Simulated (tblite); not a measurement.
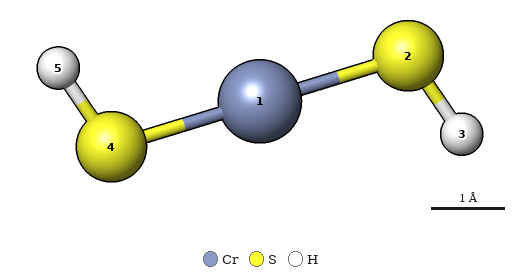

The structure as given in the input (ball-and-stick view, seen at a tilt; atoms are numbered from 1 in the order of the input). Sticks mark near contacts.

## CrH₂S₂: frequency calculation

The run: frequency calculation of CrH₂S₂ (Cr(SH)2), multiplicity 5. Method and program: GFN1-xTB, U-SCC (tblite 0.8.0).

The geometry was optimised with GFN1-xTB.

### Input file (calc.py)
```python
"""GFN1-xTB harmonic vibrations"""
import json
import numpy as np
from tblite.interface import Calculator
from tblite.interface import symbols_to_numbers
from ase.data import atomic_masses

symbols = list(map(str, np.loadtxt("start.xyz", skiprows=2, usecols=0, dtype=str, ndmin=1)))
numbers = np.array(symbols_to_numbers(symbols))
positions = np.loadtxt("start.xyz", skiprows=2, usecols=(1, 2, 3), ndmin=2) / 0.52917721

calculator = Calculator("GFN1-xTB", numbers, positions, charge=0, uhf=4)
calculator.set("verbosity", 0)
calculator.set("accuracy", 0.01)
calculator.add("spin-polarization", 1.0)
res = calculator.singlepoint()
h = 0.005  # bohr
n = positions.size
H, D = np.zeros((n, n)), np.zeros((n, 3))
for a in range(n):
    g, d = [], []
    for sign in (1, -1):
        x = positions.ravel().copy()
        x[a] += sign * h
        calculator.update(x.reshape(-1, 3))
        y = calculator.singlepoint()
        g.append(y.get('gradient').ravel())
        d.append(y.get('dipole'))
    H[a], D[a] = (g[0] - g[1]) / (2 * h), (d[0] - d[1]) / (2 * h)
mass = np.repeat(atomic_masses[numbers], 3)
H = (H + H.T) / 2 / np.sqrt(np.outer(mass, mass))
# project out translations and rotations
com = positions - atomic_masses[numbers] @ positions / atomic_masses[numbers].sum()
T = [np.tile(v, len(numbers)) for v in np.eye(3)] + [np.cross(com, v).ravel() for v in np.eye(3)]
U, sv, _ = np.linalg.svd((np.array(T) * np.sqrt(mass)).T)
Q = U[:, (sv > 1e-3 * sv.max()).sum():]
w, V = np.linalg.eigh(Q.T @ H @ Q)
freq = np.sign(w) * np.sqrt(np.abs(w)) * 5140.487
inten = (((Q @ V).T / np.sqrt(mass)) @ D) ** 2
inten = inten.sum(axis=1) * 974.88
print(f"E = {res.get('energy'):.8f} Eh, max gradient {np.abs(res.get('gradient')).max():.2e} Eh/bohr")
print("mode   frequency/cm^-1   IR/(km/mol)")
for i, (v, s) in enumerate(zip(freq, inten), 1):
    print(f"{i:4d} {v:14.2f} {s:14.3f}")
zpe = freq[freq > 0].sum() / 2 / 219474.63
print(f"imaginary modes: {(freq < -10).sum()}, zero-point energy {zpe:.6f} Eh = {zpe * 627.5095:.4f} kcal/mol")
out = {k: np.asarray(res.get(k)).tolist() for k in ("energy", "gradient", "charges", "dipole", "orbital-energies", "orbital-occupations")}
out.update(symbols=symbols, positions=(positions * 0.529177210903).tolist(), frequencies=freq.tolist(), intensities=inten.tolist(), zpe=zpe)
json.dump(out, open("results.json", "w"))
```

### File start.xyz
```
5

Cr     0.001725     0.000356    -0.001040
S      0.026559     0.069048     2.198550
H      1.197751     0.526434     2.595435
S     -0.026390    -0.069234    -2.200850
H     -1.199645    -0.526595    -2.592096
```

Launch command:
```bash
python calc.py
```

### The program's output
```
E = -10.40191993 Eh, max gradient 2.38e-05 Eh/bohr
mode   frequency/cm^-1   IR/(km/mol)
   1          39.40          0.726
   2          74.42          8.404
   3         250.08          0.005
   4         304.28          0.005
   5         341.33        163.931
   6         379.75         51.441
   7         438.77         13.059
   8        2628.66        410.035
   9        2631.48         16.782
imaginary modes: 0, zero-point energy 0.016148 Eh = 10.1330 kcal/mol
```

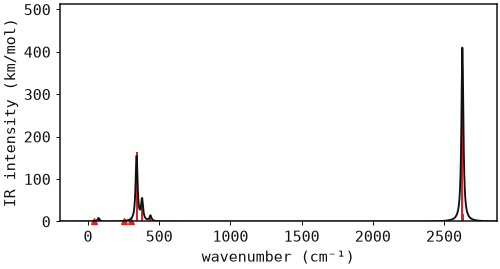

Harmonic infrared spectrum, unscaled: sticks (degenerate modes added up, dark ones marked on the axis) with a Lorentzian envelope of 16 cm⁻¹ full width, scaled to the tallest stick. 9 modes from 39 to 2631 cm⁻¹, none imaginary. The strongest line is at 2629 cm⁻¹ (410 km/mol). All modes, in cm⁻¹ (km/mol): 39 (0.7), 74 (8.4), 250 (0.0), 304 (0.0), 341 (164), 380 (51), 439 (13.1), 2629 (410), 2631 (16.8).

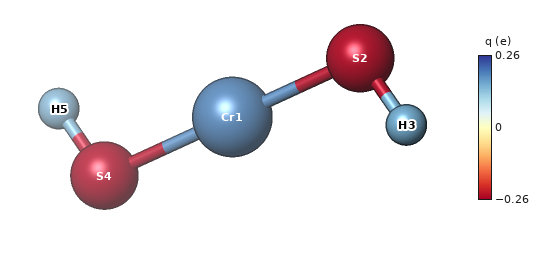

Mulliken charges, as the colour of each atom (ball-and-stick view, seen at a tilt; atoms are numbered from 1 in the order of the input). By element: Cr +0.19, S −0.25 and H +0.15 e.

### Summary

- outcome: converged
- total energy: −10.401920 hartree
- basis functions: 31
- largest force: 0.002 eV/Å
- zero-point energy: 0.016148 hartree
- dipole moment: 0.01 D
- wavenumbers, lowest and highest: 39 and 2631 cm⁻¹
- hardware: 1 thread of Intel Xeon @ 2.70GHz, 189 GiB of memory available, shared host
- wall time: 0.75 s
- peak memory: 0.069 GiB
